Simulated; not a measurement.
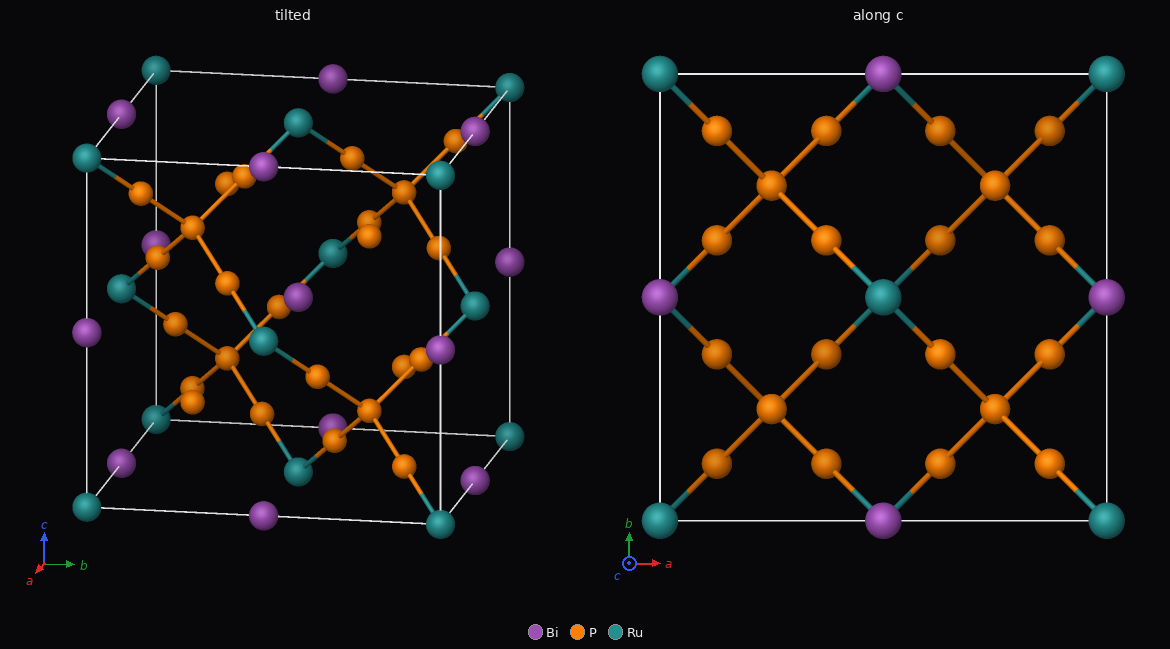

Structure drawing (ball-and-stick), viewed slightly off an axis and along the c axis. The conventional unit cell is outlined; an atom on or near a face, edge or corner is repeated at each equivalent position. Cell: a = 9.71 Å, b = 9.71 Å, c = 9.71 Å, α = 90.00°, β = 90.00°, γ = 90.00°.

The starting point was a random cell made by a generator, so it need not be a real form of the compound. Earlier steps of the study, as a rule a relaxation of our own, may have changed the cell and positions, so they can lie some per cent off the listed ones. It was run through an electronic-structure code as a DFT input.

> Caption:

The structure is one of BiP6Ru. Its lattice is face-centred cubic, its space group F-43m (No. 216). The cell comprises 4 formula units: 4 Bi, 24 P, 4 Ru. Each Ru atom is coordinated by four P in a tetrahedral arrangement at about 2.1 Å. P takes three kinds of site: 16e with one P and one Ru in a linear arrangement (about 2.1 Å to P, 2.1 Å to Ru); 4d with no bonds drawn; 4c with four P in a tetrahedral arrangement at about 2.1 Å. The bonds build a three-dimensional framework; Bi and some P atoms get no bond from the drawing's distance rule.

Computational set-up: DFT PBE, scalar-relativistic, plane waves, PAW, cutoff 420 eV, k-points about 0.14 Å⁻¹ apart, Gaussian smearing of 0.1 eV, no spin polarisation.

> How large a gap does the method give, if there is one?

A metal: bands cross the Fermi level.

> State the Bader charges by element.

Bi +0.47 e; P -0.18 to +0.12 e; Ru 0.00 e.

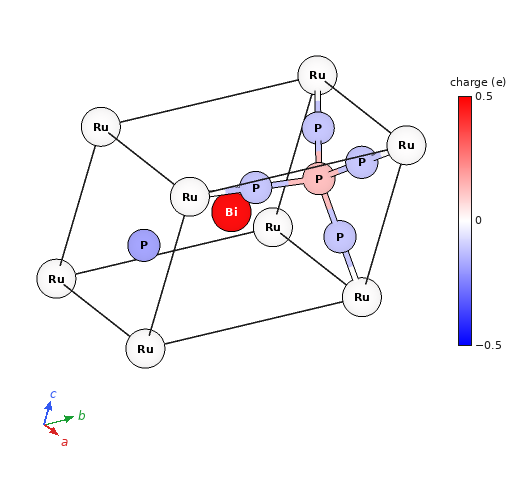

The atoms coloured by those charges. The run's cell of 8 atoms is drawn, so axes and origin can differ from the first picture.

> Has the structure come to rest?

Yes. All forces vanish to within 0.01 eV/Å. The pressure is 0.0 GPa, close to zero.

Timing: the PBE single point behind this (8 atoms in its input) needed 95 s (wall time) on one thread of AMD EPYC 9R45 (Zen 5), with a peak memory of 0.9 GiB. Launch command: `dft run input.yaml --threads 1 --pin off --max-ram 2560MiB --backend cpu --events-out ev --progress --plain --runs-dir out`. The host was shared, so the time is rough. The program was a development build.
